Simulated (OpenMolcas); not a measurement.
# GaF (SMILES [F][Ga]), step by step

Wanted: the energy (singlet GaF, HF/ANO-RCC-MB), then the excited states (singlet GaF, CASSCF(6,6)/ANO-RCC-VTZP), then the excited states (singlet GaF, CASPT2(6,6)/ANO-RCC-VTZP), then the energy (triplet GaF, CASPT2(6,6)/ANO-RCC-VTZP) of FGa. 

The calculation is run with OpenMolcas 26.06.

**1. Starting point**

GaF has 2 atoms, charge 0, and is taken as a singlet. As SMILES, `[F][Ga]`. The shape is that of a PBE0-D4/def2-TZVP optimisation.

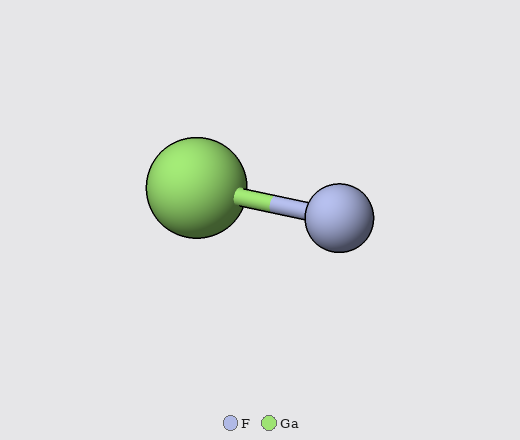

The structure, seen from a chosen angle (fluorine light blue, gallium green).

**2. A single-point energy at HF/ANO-RCC-MB (DKH2) (run 1)**

Input file step1.input:

```
>>> EXPORT MOLCAS_PRINT=2
&GATEWAY
Coord
2
angstrom
F        0.000000       0.000000       0.006300
Ga       0.000000       0.000000       1.792850
Basis = ANO-RCC-MB
Group = NoSym
&SEWARD
&SCF
PrOrbitals = 1 1
```

Command:

```bash
$ export MOLCAS_MEM=1860
$ pymolcas step1.input > step1.log
```

Output:

```text
--- Start Module: gateway ---
[...]
--- Stop Module: gateway /rc=_RC_ALL_IS_WELL_ ---
--- Start Module: seward ---
[...]
      Basis functions           23
--- Stop Module: seward /rc=_RC_ALL_IS_WELL_ ---
[...]
--- Start Module: scf ---
[...]
       Convergence after   9 Iterations
[...]
::    Total SCF energy                              -2041.7053932943
[...]
      Total spin, S                                     0.0000000000
[...]
      Total electronic charge=   40.000000
      Total            charge=   -0.000000
[...]
      Dipole Moment (debye):
      Origin of the operator (angstrom)=    0.0000    0.0000    1.4068
                   X= -3.1804E-11               Y=  4.3497E-12               Z=  1.8405E+00           Total=  1.8405E+00
      Quadrupole Moment (debye*angstrom):
[...]
--- Stop Module: scf /rc=_RC_ALL_IS_WELL_ ---
[...]
```

It took 2.5 s on 1 thread of Arm Neoverse V1, shared host; peak memory 0.38 GiB.

**3. The excited states at CASSCF(6,6)/ANO-RCC-VTZP (DKH2, RICD fitting, 3 states averaged) (run 2)**

Input file step2.input:

```
* FGa CASSCF

&GATEWAY
 Coord
 2
 angstrom
 F        0.000000       0.000000       0.006300
 Ga       0.000000       0.000000       1.792850
 Basis
 ANO-RCC-MB
 Group
 NoSym

&SEWARD

&RASSCF
 FileOrb
 $CurrDir/step1.ScfOrb
 Alter
 2
 1 11 18
 1 17 19
 Spin
 1
 Nactel
 6 0 0
 Inactive
 17
 Ras2
 6
 CIRoot
 3 3 1
 OrbListing
 Nothing
>>> COPY $Project.RunFile RUNFIL1
>>> COPY $Project.RasOrb INPORB

&GATEWAY
 Coord
 2
 angstrom
 F        0.000000       0.000000       0.006300
 Ga       0.000000       0.000000       1.792850
 Basis
 ANO-RCC-VTZP
 Group
 NoSym
 RICD

&SEWARD
>>> COPY $Project.RunFile RUNFIL2

&EXPBAS

&RASSCF
 FileOrb
 $Project.ExpOrb
 Spin
 1
 Nactel
 6 0 0
 Inactive
 17
 Ras2
 6
 CIRoot
 3 3 1
 OrbListing
 Nothing
 OrbAppear
 Compact
```

Command:

```bash
$ export MOLCAS_MEM=1860
$ pymolcas step2.input > step2.log
```

Output:

```text
--- Start Module: gateway ---
[...]
      Basis functions           23
[...]
      Number of active orbitals                  6
[...]
      Spin quantum number                      0.0
[...]
      Active orbitals                            6
[...]
      Number of CSFs                           175
[...]
      Number of root(s) required                 3
[...]
      Convergence after  9 iterations
[...]
      printout of CI-coefficients larger than  0.05 for root  1
      energy=   -2041.724283
      conf/sym  111111     Coeff  Weight
             1  222000  -0.97430 0.94926
             4  22u00d  -0.09833 0.00967
            11  220200   0.05872 0.00345
            13  220020   0.05872 0.00345
            16  220002   0.09050 0.00819
            17  2ud200  -0.08318 0.00692
[...]
      Natural orbitals and occupation numbers for root  1
      sym 1:   1.999886   1.985252   1.931982   0.029873   0.029873   0.023134
      Natural orbitals and occupation numbers for root  2
      sym 1:   1.998339   1.937493   0.997028   1.000000   0.020332   0.046808
      Natural orbitals and occupation numbers for root  3
      sym 1:   1.998339   1.937493   0.997028   0.020332   1.000000   0.046808
      ************************************************************************************************************************
      *                                                    Final results                                                     *
[...]
::    RASSCF root number  1 Total energy:  -2041.72428263
::    RASSCF root number  2 Total energy:  -2041.55034110
::    RASSCF root number  3 Total energy:  -2041.55034110
[...]
      Basis functions           73
[...]
      Convergence after 19 iterations
[...]
      Natural orbitals and occupation numbers for root  1
      sym 1:   1.999868   1.981957   1.948545   0.024403   0.024403   0.020823
      Natural orbitals and occupation numbers for root  2
      sym 1:   1.999109   1.957565   0.999113   0.007680   1.000000   0.036533
      Natural orbitals and occupation numbers for root  3
      sym 1:   1.999109   1.957565   0.999113   1.000000   0.007680   0.036533
      ************************************************************************************************************************
      *                                                    Final results                                                     *
[...]
::    RASSCF root number  1 Total energy:  -2041.80259955
::    RASSCF root number  2 Total energy:  -2041.59431773
::    RASSCF root number  3 Total energy:  -2041.59431773
[...]
      Total electronic charge=   40.000000
      Total            charge=   -0.000000
[...]
```

Wall time 15 s (1 thread of Arm Neoverse V1, shared host); peak memory 0.38 GiB.

The roots found:

| excited state | energy (eV) |
| --- | --- |
| 1 | 5.668 |
| 2 | 5.668 |

**4. The vertical excitations at CASPT2(6,6)/ANO-RCC-VTZP (DKH2, RICD fitting, ipea shift 0.25 Eh, pt2 variant MS, 3 states averaged) (run 3)**

Input file step3.inp:

```
&GATEWAY
  Coord
  2
  angstrom
  F        0.000000       0.000000       0.006300
  Ga       0.000000       0.000000       1.792850
  Basis=ANO-RCC-VTZP
  Group=NoSym
  RICD

&SEWARD

&RASSCF
  FileOrb=$CurrDir/step2.RasOrb
  Spin=1
  Nactel=6 0 0
  Inactive=17
  Ras2=6
  CIRoot=3 3 1
  OrbListing=Nothing
  OrbAppear=Compact

&CASPT2
  Multistate=all
  Imaginary=0.2

&RASSI
  NrOfJobIphs=1 all
  IphNames
  JOBMIX
  EJob
```

Command:

```bash
$ export MOLCAS_MEM=1860
$ pymolcas step3.inp > step3.log
```

Output:

```text
--- Start Module: gateway ---
[...]
--- Stop Module: gateway /rc=_RC_ALL_IS_WELL_ ---
[...]
      Basis functions           73
[...]
      Number of active orbitals                  6
[...]
      Spin quantum number                      0.0
[...]
      Active orbitals                            6
[...]
      Number of CSFs                           175
[...]
      Number of root(s) required                 3
[...]
      Convergence after  4 iterations
[...]
      printout of CI-coefficients larger than  0.05 for root  1
      energy=   -2041.802603
      conf/sym  111111     Coeff  Weight
             1  222000  -0.98214 0.96460
            11  220200   0.08042 0.00647
            13  220020   0.08042 0.00647
            16  220002   0.05867 0.00344
            17  2ud200  -0.06723 0.00452
            19  2ud020  -0.06723 0.00452
[...]
      Natural orbitals and occupation numbers for root  1
      sym 1:   1.999868   1.981958   1.948548   0.024402   0.024402   0.020822
      Natural orbitals and occupation numbers for root  2
      sym 1:   1.999109   1.957570   0.999114   1.000000   0.007678   0.036528
      Natural orbitals and occupation numbers for root  3
      sym 1:   1.999109   1.957570   0.999114   0.007678   1.000000   0.036528
      ************************************************************************************************************************
      *                                                    Final results                                                     *
[...]
::    RASSCF root number  1 Total energy:  -2041.80260296
::    RASSCF root number  2 Total energy:  -2041.59431603
[...]
      Total electronic charge=   40.000000
      Total            charge=   -0.000000
[...]
      Dipole Moment (debye):
      Origin of the operator (angstrom)=    0.0000    0.0000    1.4068
                   X= -3.0050E-08               Y=  1.9704E-08               Z=  1.4801E+00           Total=  1.4801E+00
      Quadrupole Moment (debye*angstrom):
[...]
::    MS-CASPT2 Root  3     Total energy:  -2041.87283891
[...]
::    RASSI State    1     Total energy:   -2042.08464442221157
::    RASSI State    2     Total energy:   -2041.87283892800451
::    RASSI State    3     Total energy:   -2041.87283890769231
[...]
  SPIN-FREE ENERGIES:
  (Shifted by EMIN (a.u.) =      -2042.0846444222)
 SF State       Relative EMIN(au)   Rel lowest level(eV)    D:o, cm**(-1)      Abs_M
     1             0.0000000000        0.0000000000              0.0000         0.0
     2             0.2118054942        5.7635211119          46485.9328         1.0
     3             0.2118055145        5.7635216646          46485.9372         1.0
[...]
```

Run time: 11 s. Hardware: 1 thread of Arm Neoverse V1, shared host; peak memory 0.27 GiB.

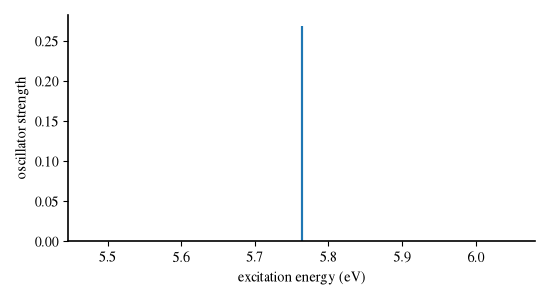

Vertical excitations as sticks.

The roots found:

| excited state | energy (eV) | strength |
| --- | --- | --- |
| 1 | 5.764 | 0.2691 |
| 2 | 5.764 | 0.2691 |

**5. The triplet: the energy at CASPT2(6,6)/ANO-RCC-VTZP (DKH2, RICD fitting, ipea shift 0.25 Eh, pt2 variant SS) (run 4)**

Input file step4.inp:

```
&GATEWAY
Coord
2
angstrom
F        0.000000       0.000000       0.006300
Ga       0.000000       0.000000       1.792850
Basis=ANO-RCC-VTZP
Group=NoSym
RICD
&SEWARD
&RASSCF
FileOrb=$CurrDir/step2.RasOrb
Spin=3
Nactel=6 0 0
Inactive=17
Ras2=6
OrbListing=Nothing
OrbAppear=Compact
&CASPT2
Imaginary=0.2
&RASSI
NrOfJobIphs=1 all
IphNames
JOBMIX
EJob
```

Command:

```bash
$ export MOLCAS_MEM=1860
$ pymolcas step4.inp > step4.log
```

Output:

```text
--- Start Module: gateway ---
[...]
--- Stop Module: gateway /rc=_RC_ALL_IS_WELL_ ---
[...]
      Basis functions           73
[...]
      Number of active orbitals                  6
[...]
      Spin quantum number                      1.0
[...]
      Active orbitals                            6
[...]
      Number of CSFs                           189
[...]
      Number of root(s) required                 1
[...]
      Convergence after 54 iterations
[...]
      printout of CI-coefficients larger than  0.05 for root  1
      energy=   -2041.725029
      conf/sym  111111     Coeff  Weight
             2  22u0u0  -0.98892 0.97796
            81  20u0u2   0.06952 0.00483
            91  02u2u0  -0.06683 0.00447
      Natural orbitals and occupation numbers for root  1
      sym 1:   1.980940   1.976582   1.002061   0.018905   1.000000   0.021511
      ************************************************************************************************************************
      *                                                    Final results                                                     *
[...]
::    RASSCF root number  1 Total energy:  -2041.72502872
[...]
      Total electronic charge=   40.000000
      Total            charge=   -0.000000
[...]
      Dipole Moment (debye):
      Origin of the operator (angstrom)=    0.0000    0.0000    1.4068
                   X=  9.7407E-06               Y= -1.9447E-04               Z=  2.6809E+00           Total=  2.6809E+00
      Quadrupole Moment (debye*angstrom):
[...]
--- Start Module: caspt2 ---
[...]
      E2 (Variational):          -0.1645440417
      Total energy:           -2041.8895727578
[...]
      Reference weight:           0.96701
[...]
::    CASPT2 Root  1     Total energy:  -2041.88957276
[...]
--- Stop Module: caspt2 /rc=_RC_ALL_IS_WELL_ ---
--- Start Module: rassi ---
[...]
 ###    WARNING: EJOB used when HEFF is available, possible                  ###
 ###    extra interaction between states is ignored!                         ###
 ###############################################################################
[...]
::    RASSI State    1     Total energy:   -2041.88957275776693
[...]
  SPIN-FREE ENERGIES:
  (Shifted by EMIN (a.u.) =      -2041.8895727578)
 SF State       Relative EMIN(au)   Rel lowest level(eV)    D:o, cm**(-1)      Abs_M
     1             0.0000000000        0.0000000000              0.0000         0.0
[...]
--- Stop Module: rassi /rc=_RC_ALL_IS_WELL_ ---
[...]
```

Run time: 18 s. Hardware: 1 thread of Arm Neoverse V1, shared host; peak memory 0.27 GiB.

**6. Overview of the runs**

| run | level | integral approximation | task | partner | energy (Eh) | dipole moment (D) of the reference | wall time |
| --- | --- | --- | --- | --- | --- | --- | --- |
| 1 | HF/ANO-RCC-MB (DKH2) | none | energy | base | -2041.705393 | 1.84 | 2.5 s |
| 2 | CASSCF(6,6)/ANO-RCC-VTZP (DKH2, RICD fitting, 3 states averaged) | RICD | excited | base | -2041.802600 | 1.86 | 15 s |
| 3 | CASPT2(6,6)/ANO-RCC-VTZP (DKH2, RICD fitting, ipea shift 0.25 Eh, pt2 variant MS, 3 states averaged) | RICD | excited | base | -2042.084644 | 1.86 | 11 s |
| 4 | CASPT2(6,6)/ANO-RCC-VTZP (DKH2, RICD fitting, ipea shift 0.25 Eh, pt2 variant SS) | RICD | energy | triplet | – | – | 18 s |

**7. Summary of results**

| quantity | value |
| --- | --- |
| run 3, CASPT2(6,6)/ANO-RCC-VTZP: energy of the lowest of 3 roots | -2042.08464 Eh |
| run 3, CASPT2(6,6)/ANO-RCC-VTZP: dipole moment (CASSCF density) | 1.86 D |
| run 3, CASPT2(6,6)/ANO-RCC-VTZP: lowest excitation energy within this active space | 5.76 eV |

In words: In run 1 the basis is minimal, so the values are rough. All runs together took 46 s, the longest 18 s. 1 of the 4 runs ended normally but are set aside, since settings or state are in doubt.
